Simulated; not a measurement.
# One shape, several levels: doublet CH2BCl2F+

Aim: a comparison of 6 runs (UHF/3-21G, U-wB97X/6-31G*, UB2PLYP/6-31G*, UB3LYP/6-31G*, RPA@PBE0/6-31G*, UCCSD/6-31G*) of doublet CH2BCl2F+. 

The results are computed with an electronic-structure code.

129 further runs of the same task are left out: 129 set aside as unsound or not needed.

### Step 1. The system as given

CH2BCl2F+ has 7 atoms, charge +1, and is taken as a doublet. As SMILES of the parent species, `FB(Cl)CCl`. Geometry: relaxed at PBE0-D4/def2-TZVP. This is one conformer, not always the lowest. That shape belongs to the parent species and isn't relaxed for this state.

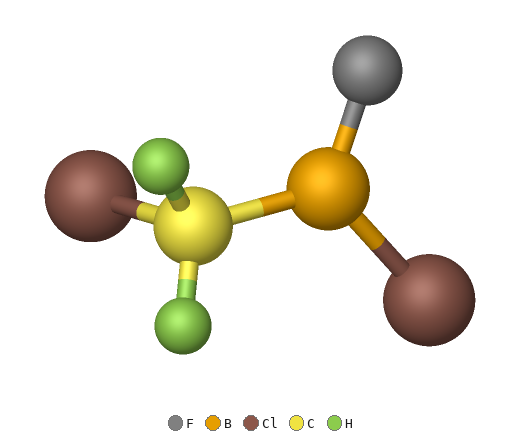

Viewed from a chosen angle; fluorine grey, boron amber, chlorine brown, carbon yellow, hydrogen green.

### Step 2. A single-point energy at UHF/3-21G (run 1)

File run.yaml:

```yaml
crystal:
  periodic: [false, false, false]
  atoms:
    - {symbol: F, position_ang: [1.449400, -0.768200, 1.018700]}
    - {symbol: B, position_ang: [0.354900, -0.746900, 0.290100]}
    - {symbol: Cl, position_ang: [-0.248500, -2.263700, -0.333500]}
    - {symbol: C, position_ang: [-0.356700, 0.616100, -0.021200]}
    - {symbol: Cl, position_ang: [0.484700, 1.203800, -1.493400]}
    - {symbol: H, position_ang: [-0.209600, 1.364300, 0.756900]}
    - {symbol: H, position_ang: [-1.413000, 0.526600, -0.263300]}
basis:
  gaussian: {orbitals: 3-21G.json}
accuracy: high
hamiltonian: {xc: hf}
output: {orbitals: {seedname: orbitals}}
magnetization: {spin_polarized: true, initial_magnetization: 1}
total_charge: 1
```

The basis set 3-21G is read from a file made from the Basis Set Exchange's data (not shown).

Started as:

```
$ dft run run.yaml --threads 1 --pin off --max-ram 3480MiB --events-out events.jsonl --progress --plain --runs-dir runs
```

The log of the run:

```text
Warning: RAYON_NUM_THREADS=1 ignored (pool sized by the plan → 1); use --threads N
Functional definition: HF
  name "HF"
  exchange = exact_x
  correlation = 0
1307 factors; integrals over basis functions are off by at most 8.3e-9 eV
mean field evaluation 1: about -29291.4302 eV, gradient 2.6e1 eV
mean field evaluation 2: about -29291.4310 eV, gradient 2.6e1 eV
mean field evaluation 4: about -29294.4411 eV, gradient 2.3e0 eV
mean field evaluation 8: about -29294.7873 eV, gradient 4.4e-1 eV
mean field evaluation 16: about -29294.7943 eV, gradient 8.5e-5 eV
mean field evaluation 32: about -29294.7632 eV, gradient 6.5e-2 eV
mean field evaluation 64: about -29293.1761 eV, gradient 2.6e0 eV
mean field evaluation 96: about -29293.7761 eV, gradient 1.6e1 eV
mean field evaluation 128: about -29293.5826 eV, gradient 1.7e1 eV
mean field evaluation 160: about -29294.7943 eV, gradient 2.0e-4 eV
mean field -29294.79429324 eV, -1076.5638335520 hartree, gradient 2.4e-8 eV, S^2 0.754652; 3 other end points of the search recorded, 0 dependent functions left out
reference -29294.79429324 eV, -1076.5638335520 hartree; 28, 27 occupied and 29, 30 virtual orbitals, 1307 factors
Total energy: -29294.79429324 eV, -1076.5638335520 hartree
```

Run time: 5.7 s. Hardware: 1 thread of Arm Neoverse V2, shared host; peak memory 0.19 GiB.

### Step 3. The energy at U-wB97X/6-31G(d) (spherical functions) (run 2)

File input.yaml:

```yaml
basis:
  gaussian: {orbitals: 6-31G_st_-spherical.json}
crystal:
  periodic: [false, false, false]
  atoms:
    - {symbol: F, position_ang: [1.449400, -0.768200, 1.018700]}
    - {symbol: B, position_ang: [0.354900, -0.746900, 0.290100]}
    - {symbol: Cl, position_ang: [-0.248500, -2.263700, -0.333500]}
    - {symbol: C, position_ang: [-0.356700, 0.616100, -0.021200]}
    - {symbol: Cl, position_ang: [0.484700, 1.203800, -1.493400]}
    - {symbol: H, position_ang: [-0.209600, 1.364300, 0.756900]}
    - {symbol: H, position_ang: [-1.413000, 0.526600, -0.263300]}
total_charge: 1
magnetization: {spin_polarized: true, initial_magnetization: 1}
hamiltonian: {xc: {name: wB97X}}
accuracy: high
output: {orbitals: {seedname: orbitals}}
```

The basis set 6-31G* is read from a file made from the Basis Set Exchange's data (not shown).

Started as:

```
$ dft run input.yaml --threads 1 --pin off --max-ram 3480MiB --events-out events.jsonl --progress --plain --runs-dir runs
```

The log of the run:

```text
Warning: RAYON_NUM_THREADS=1 ignored (pool sized by the plan → 1); use --threads N
Functional definition: wB97X
  name "wB97X"
  parameter omega = 0.3/bohr
  parameter cx = 0.157706
  parameter cx1 = 0.726479
  parameter cx2 = 1.04760
  parameter cx3 = -5.70635
  parameter cx4 = 13.2794
  parameter css1 = -4.33879
  parameter css2 = 18.2308
  parameter css3 = -31.7430
  parameter css4 = 17.2901
  parameter cos1 = 2.37031
  parameter cos2 = -11.3995
  parameter cos3 = 6.58405
  parameter cos4 = -3.78132
  exchange = spin_sum(e_x_unif_sr(omega)*poly(b97_u_x, 1 - cx, cx1, cx2, cx3, cx4)) + cx*exact_x_sr(omega)
      + exact_x_lr(omega)
  correlation = spin_sum(e_c_pw_same_spin*poly(b97_u_same, 1, css1, css2, css3, css4))
      + integral(e_c_pw_opposite_spin*poly(b97_u_opposite, 1, cos1, cos2, cos3, cos4))
1832 factors; integrals over basis functions are off by at most 3.7e-9 eV
341 factors; integrals over basis functions are off by at most 1.6e-9 eV
mean field evaluation 1: about -29493.2530 eV, gradient 3.3e1 eV
mean field evaluation 2: about -29492.0595 eV, gradient 4.2e1 eV
mean field evaluation 4: about -29497.1787 eV, gradient 1.4e0 eV
mean field evaluation 8: about -29497.3144 eV, gradient 1.8e-1 eV
mean field evaluation 16: about -29497.3198 eV, gradient 4.8e-2 eV
mean field evaluation 32: about -29497.3211 eV, gradient 4.0e-4 eV
mean field evaluation 64: about -29497.0530 eV, gradient 3.7e0 eV
mean field -29497.32105244 eV, -1084.0065546748 hartree, gradient 9.2e-8 eV, S^2 0.755217; 6 other end points of the search recorded, 0 dependent functions left out
reference -29497.32105026 eV, -1084.0065545946 hartree; 28, 27 occupied and 54, 55 virtual orbitals, 1832 factors
Total energy: -29497.32105026 eV, -1084.0065545946 hartree
```

Run time: 2.6 min. Hardware: 1 thread of Arm Neoverse V2, shared host; peak memory 0.82 GiB.

Runs 3 to 5 aren't shown in full; the table further down has their settings and results.

### Step 4. A single-point energy at UCCSD/6-31G(d) (spherical functions) (run 6)

run.yaml, as its differences from that of step 2:

```diff
@@ -11,7 +11,7 @@
 basis:
-  gaussian: {orbitals: 3-21G.json}
+  gaussian: {orbitals: 6-31G_st_-spherical.json}
+total_charge: 1
+magnetization: {spin_polarized: true, initial_magnetization: 1}
+correlation: {method: ccsd, frozen_orbitals: {B: 1, C: 1, Cl: 5, F: 1, H: 0}}
 accuracy: high
-hamiltonian: {xc: hf}
-output: {orbitals: {seedname: orbitals}}
-magnetization: {spin_polarized: true, initial_magnetization: 1}
-total_charge: 1
+scf: {omitted_lower_state_checks: [cluster_reference, increment]}
```

The basis set 6-31G* is read from a file made from the Basis Set Exchange's data (not shown).

Started as:

```
$ dft run run.yaml --threads 1 --pin off --max-ram 3480MiB --events-out events.jsonl --progress --plain --runs-dir runs
```

The log of the run:

```text
Warning: RAYON_NUM_THREADS=1 ignored (pool sized by the plan → 1); use --threads N
[... 15 lines left out ...]
13 core orbitals not correlated: weight in the atoms' cores, before any rotation towards them, 1.000 or more for the frozen orbitals, at most 0.000 for the correlated occupied ones
[... 50 lines left out ...]
Total energy: -29456.01359084 eV, -1082.4885334601 hartree
Checks for a lower state left out: cluster_reference, increment
```

Wall time 1.8 min (1 thread of Arm Neoverse V2, shared host); peak memory 0.74 GiB.

### Step 5. The series

```csv
run,level,frozen core orbitals,energy (Eh),HOMO energy (eV),LUMO energy (eV),⟨S²⟩,wall time
1,UHF/3-21G,–,-1076.563834,-17.82,-9.68,0.755,5.7 s
2,U-wB97X/6-31G* (spherical functions),–,-1084.006555,-16.98,-11.48,0.755,2.6 min
3,UB2PLYP/6-31G* (spherical functions),13,-1083.610223,-15.65,-12.14,0.757,46 s
4,UB3LYP/6-31G* (spherical functions),–,-1084.093901,-14.82,-13.30,0.753,30 s
5,RPA@PBE0/6-31G* (spherical functions),13,-1082.704099,–,–,0.754,36 s
6,UCCSD/6-31G* (spherical functions),13,-1082.488533,–,–,0.759,1.8 min
```

### Step 6. Summary of results

```
                                           quantity           value
                                run 6: total energy  -1082.48853 Eh
run 6: correlation energy (13 core orbitals frozen)      -656.1 mEh
           run 6: ⟨S²⟩ of the reference determinant           0.759
                               run 6: T1 diagnostic           0.035
```

In words: Totals of different functionals can't be ranked against each other. All runs together took 6.3 min, the longest 2.6 min.
